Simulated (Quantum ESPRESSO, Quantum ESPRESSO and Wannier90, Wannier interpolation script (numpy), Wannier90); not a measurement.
# 1T OsCl2 monolayer: spin Hall conductivity from Wannier functions

Aim: the intrinsic spin Hall conductivity of 1T OsCl2 monolayer and its change with filling.

Main program and level: Quantum ESPRESSO and Wannier90; PBE, plane waves, spinors with spin–orbit coupling; Wannier interpolation.

### Step 1. The structure

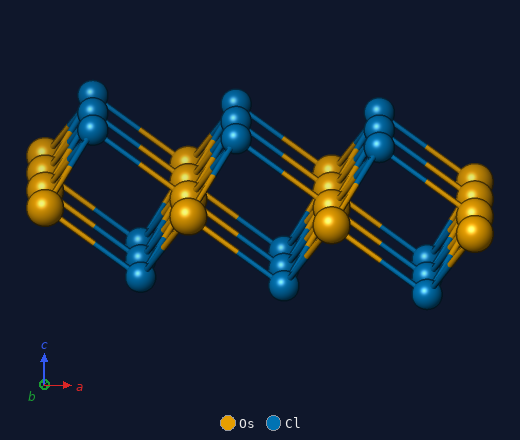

The cell as given, nearly edge on (osmium orange, chlorine blue). 3×3×1 cells are drawn. Some periodic images of atoms are drawn too.

The cell holds 3 atoms: 1 Os and 2 Cl. Cell: a = 3.375 Å, b = 3.375 Å, c = 15.840 Å, α = 90.0°, β = 90.0°, γ = 120.0°. own sheet built from covalent radii, 13 A of vacuum; start for a relaxation. Vacuum lies along c.

 

### Step 2. Coarse relaxation

The built sheet is only a guess, so atoms and in-plane cell are relaxed first, cheaply: no spin–orbit coupling and a coarse mesh. The height of the cell is held.

relax.in reads:

```
&control
  calculation = 'vc-relax', prefix = 'w', outdir = './tmp', pseudo_dir = './pseudo', forc_conv_thr = 2e-03, etot_conv_thr = 1e-5, nstep = 45
/
&system
  ibrav = 0, nat = 3, ntyp = 2
  ecutwfc = 67
  occupations = 'smearing', smearing = 'fd', degauss = 0.003675
  nspin = 2
  starting_magnetization(1) = 0.188
/
&electrons
  conv_thr = 1e-09, mixing_beta = 0.4, electron_maxstep = 100
/
&ions
/
&cell
  cell_dofree = '2Dxy', press_conv_thr = 2.0
/
CELL_PARAMETERS angstrom
 3.3751200000 0.0000000000 0.0000000000
 -1.6875600000 2.9229400000 0.0000000000
 0.0000000000 0.0000000000 15.8400000000
ATOMIC_SPECIES
 Os 1.0 Os.upf
 Cl 1.0 Cl.upf
ATOMIC_POSITIONS crystal
 Os 0.0000000000 0.0000000000 0.5000000000
 Cl 0.3333333300 0.6666666700 0.5896111500
 Cl 0.6666666700 0.3333333300 0.4103888500
K_POINTS automatic
 6 6 1 0 0 0
```

On the command line:

```
> OMP_NUM_THREADS=1 mpirun -n 4 pw.x -nk 4 -in relax.in > relax.out
```

The program printed:

```text
[excerpt: banner, timings and solver notes left out]
Program PWSCF v.7.5 starts
     bravais-lattice index     =            0
     lattice parameter (alat)  =       6.3781  a.u.
     unit-cell volume          =    1054.5348 (a.u.)^3
     number of atoms/cell      =            3
     number of atomic types    =            2
     number of electrons       =        30.00
     number of Kohn-Sham states=           19
[...]
Called by *egterg:
     Called by h_psi:
                                        0.00s GPU  (    1789 calls)
     General routines
     Parallel routines
=------------------------------------------------------------------------------=
   JOB DONE.
=------------------------------------------------------------------------------=
=------------------------------------------------------------------------------=
   JOB DONE.
=------------------------------------------------------------------------------=
[key lines of the parts left out:]
!    total energy              =    -267.93275223 Ry
total magnetization       =    -0.00 Bohr mag/cell
the Fermi energy is     1.0125 ev
convergence has been achieved in  12 iterations
```

Wall time 2.5 min (4 MPI ranks of Arm Neoverse V2, shared host).

Over 10 geometries the lattice constant goes from 3.375 to 3.635 Å and the thickness between the outer atoms from 2.84 to 2.34 Å; the total force ends at 0.018 eV/Å.

### Step 3. Relaxation

A finer mesh and a tighter force limit carry the relaxation on; a new start also renews the basis for the changed cell.

relax.in reads:

```
&control
  calculation = 'vc-relax', prefix = 'w', outdir = './tmp', pseudo_dir = './pseudo', forc_conv_thr = 4e-04, etot_conv_thr = 1e-5, nstep = 45
/
&system
  ibrav = 0, nat = 3, ntyp = 2
  ecutwfc = 67
  occupations = 'smearing', smearing = 'fd', degauss = 0.003675
  nspin = 2
  starting_magnetization(1) = 0.188
/
&electrons
  conv_thr = 1e-09, mixing_beta = 0.4, electron_maxstep = 100
/
&ions
/
&cell
  cell_dofree = '2Dxy', press_conv_thr = 0.5
/
CELL_PARAMETERS angstrom
 3.6345222093 0.0000000000 0.0000000000
 -1.8172611047 3.1475885639 0.0000000000
 0.0000000000 0.0000000000 15.8400000000
ATOMIC_SPECIES
 Os 1.0 Os.upf
 Cl 1.0 Cl.upf
ATOMIC_POSITIONS crystal
 Os -0.0000000000 0.0000000000 0.5000000000
 Cl 0.3333333333 0.6666666667 0.5738634887
 Cl 0.6666666667 0.3333333333 0.4261365113
K_POINTS automatic
 7 7 1 0 0 0
```

The program printed:

```text
[excerpt: banner, timings and solver notes left out]
[banner, memory and clock lines left out]
     bravais-lattice index     =            0
     lattice parameter (alat)  =       6.8683  a.u.
     unit-cell volume          =    1222.8609 (a.u.)^3
     number of atoms/cell      =            3
     number of atomic types    =            2
     number of electrons       =        30.00
[...]
-0.00000067  -0.00000000  -0.00000000           -0.10       -0.00       -0.00
  -0.00000000  -0.00000067  -0.00000000           -0.00       -0.10       -0.00
   0.00000000   0.00000000  -0.00000321            0.00        0.00       -0.47
     XML data file, charge density, pseudopotentials, collected wavefunctions
                                        0.00s GPU  (    1464 calls)
                                        0.00s GPU  (    1464 calls)
[key lines of the parts left out:]
!    total energy              =    -267.93289370 Ry
total magnetization       =     0.00 Bohr mag/cell
the Fermi energy is     0.9176 ev
convergence has been achieved in  13 iterations
```

Run time: 2.2 min. Hardware: 4 MPI ranks; 8.9 min of CPU time.

Over 9 geometries the lattice constant goes from 3.635 to 3.650 Å and the thickness between the outer atoms from 2.34 to 2.33 Å; the total force ends at 0.0052 eV/Å.

### Step 4. The state with spin–orbit coupling

Anomalous and spin Hall currents need spin–orbit coupling here, so the states are spinors from the start. The run fixes the density and the energy scale for the windows of the Wannier step. With the coupling on, the direction of the moments lowers the symmetry and decides which components may be finite.

Starting order: parallel moments, majority spin along (0.00, 0.00, 1.00).

scf.in reads:

```
&control
  calculation = 'scf', prefix = 'w', outdir = './tmp', pseudo_dir = './pseudo'
/
&system
  ibrav = 0, nat = 3, ntyp = 2
  ecutwfc = 63
  occupations = 'smearing', smearing = 'fd', degauss = 0.003675
  nbnd = 39
  noncolin = .true., lspinorb = .true.
  starting_magnetization(1) = 0.188, angle1(1) = 0.0000, angle2(1) = 0.0000
/
&electrons
  conv_thr = 1e-09, mixing_beta = 0.7, mixing_mode = 'plain', electron_maxstep = 100
/
CELL_PARAMETERS angstrom
 3.65023788 0.00000000 0.00000000
 -1.82511894 3.16119874 0.00000000
 0.00000000 0.00000000 15.84000000
ATOMIC_SPECIES
 Os 1.0 Os.upf
 Cl 1.0 Cl.upf
ATOMIC_POSITIONS crystal
 Os -0.00000000 -0.00000000 0.50000000
 Cl 0.33333333 0.66666667 0.57347765
 Cl 0.66666667 0.33333333 0.42652235
K_POINTS automatic
 9 9 1 0 0 0
```

On the command line:

```
> OMP_NUM_THREADS=1 mpirun -n 4 pw.x -nk 4 -in scf.in > scf.out
```

The program printed:

```text
[excerpt: banner, timings and solver notes left out]
[banner, memory and clock lines left out]
     bravais-lattice index     =            0
     lattice parameter (alat)  =       6.8979  a.u.
     unit-cell volume          =    1233.4591 (a.u.)^3
     number of atoms/cell      =            3
     number of atomic types    =            2
     number of electrons       =        30.00
     number of Kohn-Sham states=           39
     kinetic-energy cutoff     =      63.0000  Ry
     charge density cutoff     =     252.0000  Ry
     scf convergence threshold =      1.0E-09
     mixing beta               =       0.7000
     number of iterations used =            8  plain     mixing
     Exchange-correlation= PBE
                           (   1   4   3   4   0   0   0)
     Noncollinear calculation with spin-orbit
     celldm(1)=   6.897950  celldm(2)=   0.000000  celldm(3)=   0.000000
     celldm(4)=   0.000000  celldm(5)=   0.000000  celldm(6)=   0.000000
     crystal axes: (cart. coord. in units of alat)
               a(1) = (   1.000000   0.000000   0.000000 )
               a(2) = (  -0.500000   0.866025   0.000000 )
               a(3) = (   0.000000   0.000000   4.339443 )
     reciprocal axes: (cart. coord. in units 2 pi/alat)
               b(1) = (  1.000000  0.577350 -0.000000 )
               b(2) = (  0.000000  1.154701  0.000000 )
               b(3) = (  0.000000 -0.000000  0.230444 )
     PseudoPot. # 1 for Os read from file:
     ./pseudo/Os.upf
     Pseudo is Norm-conserving + core correction, Zval = 16.0
     Generated using ONCVPSP code by D. R. Hamann
     PseudoPot. # 2 for Cl read from file:
     ./pseudo/Cl.upf
     Pseudo is Norm-conserving + core correction, Zval =  7.0
     Generated using ONCVPSP code by D. R. Hamann
     atomic species   valence    mass     pseudopotential
     Os               16.00     1.00000     Os( 1.00)
     Cl                7.00     1.00000     Cl( 1.00)
     12 Sym. Ops., with inversion, found
   Cartesian axes
     site n.     atom                  positions (alat units)
         1        Os     tau(   1) = (   0.0000000   0.0000000   2.1697216  )
         2        Cl     tau(   2) = (  -0.0000000   0.5773503   2.4885737  )
         3        Cl     tau(   3) = (   0.5000000   0.2886751   1.8508695  )
     number of k points=    12  Fermi-Dirac smearing, width (Ry)=  0.0037
                       cart. coord. in units 2pi/alat
        k(    1) = (   0.0000000   0.0000000   0.0000000), wk =   0.0123457
[... cut ...]
    -0.9585  -0.9584  -0.5632  -0.5631   0.1991   0.1991   1.7415   1.7417
     2.0109   2.0110   5.1924   5.1925   5.2305   5.2306   5.7794
          k = 0.1111 0.4491 0.0000 ( 10405 PWs)   bands (ev):
   -85.0093 -85.0092 -53.4582 -53.4578 -41.4276 -41.4274 -41.2683 -41.2678
   -17.0805 -17.0805 -16.7873 -16.7873  -7.5003  -7.5002  -6.5207  -6.5207
    -6.0660  -6.0659  -5.3585  -5.3584  -5.1774  -5.1774  -4.1613  -4.1613
    -0.9974  -0.9974  -0.5219  -0.5218   0.0075   0.0075   2.0250   2.0251
     2.2964   2.2966   5.0516   5.0517   5.9554   5.9555   6.4459
          k = 0.1111 0.5774 0.0000 ( 10420 PWs)   bands (ev):
   -85.0092 -85.0091 -53.4589 -53.4585 -41.4320 -41.4317 -41.2687 -41.2683
   -16.9450 -16.9450 -16.8322 -16.8321  -7.7484  -7.7483  -6.4412  -6.4412
    -5.7677  -5.7677  -5.5877  -5.5877  -5.0428  -5.0427  -4.4155  -4.4155
    -1.0416  -1.0416  -0.5599  -0.5598  -0.0803  -0.0802   2.2120   2.2122
     2.4715   2.4718   5.1316   5.1317   5.7861   5.7861   7.2462
          k = 0.2222 0.3849 0.0000 ( 10399 PWs)   bands (ev):
   -85.0093 -85.0092 -53.4581 -53.4576 -41.4265 -41.4262 -41.2685 -41.2681
   -17.1082 -17.1082 -16.7762 -16.7762  -7.1761  -7.1761  -6.6841  -6.6840
    -6.2763  -6.2763  -5.3774  -5.3774  -5.2573  -5.2573  -4.0693  -4.0693
    -0.7513  -0.7513  -0.5759  -0.5758   0.0524   0.0524   1.8250   1.8252
     2.1630   2.1633   5.6199   5.6200   5.9078   5.9079   6.1883
          k = 0.2222 0.5132 0.0000 ( 10396 PWs)   bands (ev):
   -85.0091 -85.0090 -53.4591 -53.4587 -41.4328 -41.4325 -41.2695 -41.2691
   -16.9233 -16.9233 -16.8222 -16.8222  -7.4188  -7.4187  -6.6340  -6.6340
    -6.2755  -6.2755  -5.3720  -5.3719  -5.0700  -5.0700  -4.5052  -4.5052
    -0.8759  -0.8758  -0.4891  -0.4890   0.0734   0.0734   1.9712   1.9713
     2.2907   2.2910   5.5572   5.5572   6.5342   6.5342   7.2211
          k = 0.3333 0.5774 0.0000 ( 10347 PWs)   bands (ev):
   -85.0090 -85.0089 -53.4594 -53.4590 -41.4347 -41.4344 -41.2701 -41.2696
   -16.8795 -16.8795 -16.8157 -16.8157  -7.2165  -7.2165  -6.7542  -6.7542
    -6.5903  -6.5903  -5.0430  -5.0430  -4.9753  -4.9753  -4.9056  -4.9056
    -0.9448  -0.9448  -0.3659  -0.3658   0.1725   0.1726   2.0099   2.0100
     2.1478   2.1482   5.7697   5.7697   7.3287   7.3287   7.6306
     the Fermi energy is     0.9752 ev
!    total energy              =    -268.30264958 Ry
     estimated scf accuracy    <          2.6E-10 Ry
     smearing contrib. (-TS)   =      -0.00000005 Ry
     internal energy E=F+TS    =    -268.30264953 Ry
     The total energy is F=E-TS. E is the sum of the following terms:
     one-electron contribution =    -932.04135448 Ry
     hartree contribution      =     466.75550273 Ry
     xc contribution           =     -59.40660642 Ry
     ewald contribution        =     256.38980863 Ry
     total magnetization       =     0.00     0.00     0.00 Bohr mag/cell
     absolute magnetization    =     0.00 Bohr mag/cell
     convergence has been achieved in  13 iterations
     XML data file, charge density, pseudopotentials, collected wavefunctions
                                        0.00s GPU  (     237 calls)
                                        0.00s GPU  (     237 calls)
```

Wall time 73 s (4 MPI ranks).

Read from the output:

```yaml
fermi_energy: 0.9752 eV
magnetization: 0, 0, 0 μB
absolute_magnetization: 0 μB
```

The spin moment in the sphere vanishes on all atoms.

The moments are lost.

### Step 5. States along a path

A path that lies mostly off the mesh serves as the test of the interpolation.

bands.in reads:

```
&control
  calculation = 'bands', prefix = 'w', outdir = './tmp', pseudo_dir = './pseudo', verbosity = 'low'
/
&system
  ibrav = 0, nat = 3, ntyp = 2
  ecutwfc = 63
  occupations = 'smearing', smearing = 'fd', degauss = 0.003675
  nbnd = 39
  noncolin = .true., lspinorb = .true.
  starting_magnetization(1) = 0.188, angle1(1) = 0.0000, angle2(1) = 0.0000
/
&electrons
  conv_thr = 1e-09, mixing_beta = 0.7, mixing_mode = 'plain', electron_maxstep = 100, diago_full_acc = .true.
/
CELL_PARAMETERS angstrom
 3.65023788 0.00000000 0.00000000
 -1.82511894 3.16119874 0.00000000
 0.00000000 0.00000000 15.84000000
ATOMIC_SPECIES
 Os 1.0 Os.upf
 Cl 1.0 Cl.upf
ATOMIC_POSITIONS crystal
 Os -0.00000000 -0.00000000 0.50000000
 Cl 0.33333333 0.66666667 0.57347765
 Cl 0.66666667 0.33333333 0.42652235
K_POINTS crystal_b
4
 0.00000000 0.00000000 0.00000000 10
 0.50000000 0.00000000 0.00000000 10
 0.33333333 0.33333333 0.00000000 10
 0.00000000 0.00000000 0.00000000 10
```

On the command line:

```
> OMP_NUM_THREADS=1 mpirun -n 4 pw.x -nk 4 -in bands.in > bands.out
```

The program printed:

```text
[excerpt: banner, timings and solver notes left out]
[banner, memory and clock lines left out]
     bravais-lattice index     =            0
     lattice parameter (alat)  =       6.8979  a.u.
     unit-cell volume          =    1233.4591 (a.u.)^3
     number of atoms/cell      =            3
     number of atomic types    =            2
     number of electrons       =        30.00
     number of Kohn-Sham states=           39
     kinetic-energy cutoff     =      63.0000  Ry
     charge density cutoff     =     252.0000  Ry
     Exchange-correlation= PBE
[...]
The potential is recalculated from file :
     ./tmp/w.save/charge-density
     Starting wfcs are   36 randomized atomic wfcs +    3 random wfcs
     Band Structure Calculation
MPI_ABORT was invoked on rank 3 in communicator MPI_COMM_WORLD
  Errorcode: 149
NOTE: invoking MPI_ABORT causes Open MPI to kill all MPI processes.
You may or may not see output from other processes, depending on
exactly when Open MPI kills them.
"abort". This may have caused other processes in the application to be
terminated by signals sent by prterun (as reported here).
"abort". This may have caused other processes in the application to be
terminated by signals sent by prterun (as reported here).
```

Elapsed: 17 s, on 4 MPI ranks.

The run ended with an error.

### Step 6. States on the Wannier mesh

This interface needs every point of a uniform mesh, without symmetry, and many empty states for the outer window.

nscf.in reads:

```
&control
  calculation = 'nscf', prefix = 'w', outdir = './tmp', pseudo_dir = './pseudo', verbosity = 'low'
/
&system
  ibrav = 0, nat = 3, ntyp = 2
  ecutwfc = 63
  occupations = 'smearing', smearing = 'fd', degauss = 0.003675
  nbnd = 102
  noncolin = .true., lspinorb = .true.
  starting_magnetization(1) = 0.188, angle1(1) = 0.0000, angle2(1) = 0.0000
  nosym = .true., noinv = .true.
/
&electrons
  conv_thr = 1e-09, mixing_beta = 0.7, mixing_mode = 'plain', electron_maxstep = 100, diago_full_acc = .true.
/
CELL_PARAMETERS angstrom
 3.65023788 0.00000000 0.00000000
 -1.82511894 3.16119874 0.00000000
 0.00000000 0.00000000 15.84000000
ATOMIC_SPECIES
 Os 1.0 Os.upf
 Cl 1.0 Cl.upf
ATOMIC_POSITIONS crystal
 Os -0.00000000 -0.00000000 0.50000000
 Cl 0.33333333 0.66666667 0.57347765
 Cl 0.66666667 0.33333333 0.42652235
K_POINTS crystal
16
 0.0000000000 0.0000000000 0.0000000000 0.06250000
 0.0000000000 0.2500000000 0.0000000000 0.06250000
 0.0000000000 0.5000000000 0.0000000000 0.06250000
 ... (the rest of the uniform mesh)
```

On the command line:

```
> OMP_NUM_THREADS=1 mpirun -n 4 pw.x -nk 4 -in nscf.in > nscf.out
```

The program printed:

```text
[excerpt: banner, timings and solver notes left out]
[banner, memory and clock lines left out]
     bravais-lattice index     =            0
     lattice parameter (alat)  =       6.8979  a.u.
     unit-cell volume          =    1233.4591 (a.u.)^3
     number of atoms/cell      =            3
     number of atomic types    =            2
     number of electrons       =        30.00
     number of Kohn-Sham states=          102
     kinetic-energy cutoff     =      63.0000  Ry
     charge density cutoff     =     252.0000  Ry
[...]
12.3111  12.3111  12.3399  12.3399  12.6902  12.6902  12.7756  12.7756
    13.8009  13.8009  14.0181  14.0182  14.3191  14.3191  14.7690  14.7690
    15.1666  15.1666  15.6138  15.6139  16.0571  16.0571  16.2318  16.2318
    16.5708  16.5708  17.6162  17.6162  18.5635  18.5635  18.7253  18.7253
    19.0780  19.0780  19.5579  19.5579  20.0571  20.0572
     the Fermi energy is     0.9588 ev
     (compare with:     0.9752 eV, computed in scf)
     XML data file, pseudopotentials, collected wavefunctions
                                        0.00s GPU  (     265 calls)
                                        0.00s GPU  (     265 calls)
```

Wall time 3.8 min (4 MPI ranks).

### Step 7. Overlaps, projections and spin matrices

Overlaps between neighbouring points give spreads and the position operator; the spin matrices serve the spin current.

pw2wan.in reads:

```
&inputpp
  outdir = './tmp', prefix = 'w', seedname = 'w'
  write_mmn = .true., write_amn = .true., write_spn = .true., spn_formatted = .true.
/
```

On the command line:

```
> OMP_NUM_THREADS=1 mpirun -n 4 pw2wannier90.x -in pw2wan.in > pw2wannier90.out
```

The program printed:

```text
[excerpt: banner, timings and solver notes left out]
[banner, memory and clock lines left out]
     Reading nscf_save data
     ./tmp/w.save/
     IMPORTANT: XC functional enforced from input :
     Exchange-correlation= PBE
                           (   1   4   3   4   0   0   0)
     Any further DFT definition will be discarded
     Please, verify this is what you really want
     Reading collected, re-writing distributed wavefunctions
      Spin CASE ( non-collinear )
  Wannier mode is: standalone
  -----------------
  *** Reading nnkp
  -----------------
[...]
0.000000    0.000000    2.169722  2  1  1    1.000000
[... cut ...]
  *** Compute  A projections
  Number of local k points =       16
  AMN calculated
  ---------------
  *** Compute  M
  ---------------
  Number of local k points =       16
  MMN calculated
  ------------------
  *** Compute  Spin
  ------------------
  Number of local k points =       16
  SPIN calculated
  *** Orbital terms are not computed
  *** SHC terms are not computed
  ----------------
  *** Write bands
  ----------------
  *** Plot info is not printed
  *** Parity info is not printed
  ------------
  *** Stop pp
  ------------
     Internal routines:
     Internal routines:
```

Elapsed: 27 s, on 4 MPI ranks; 1.8 min of CPU time.

(Continued in part 2 of 2.)

[Logs and program files are shortened in this print: banners, set-up blocks, solver, clock and traceback lines can be left out without a mark of their own.]

[Logs are printed without paths, hosts, clocks, repeated set-up lines and the standing remarks that a program may print on its own settings, such as how far it seeks lower states.]

[Hosts, paths, dates, database ids (printed as entryN), source tags and the programs' standing remarks are cut or masked in the printed files.]

[Where a cell is said to come from a database of computed structures, the database is the Materials Project.]

[Lattice constants of own cells that a recipe calls measured were typed without a cited source.]
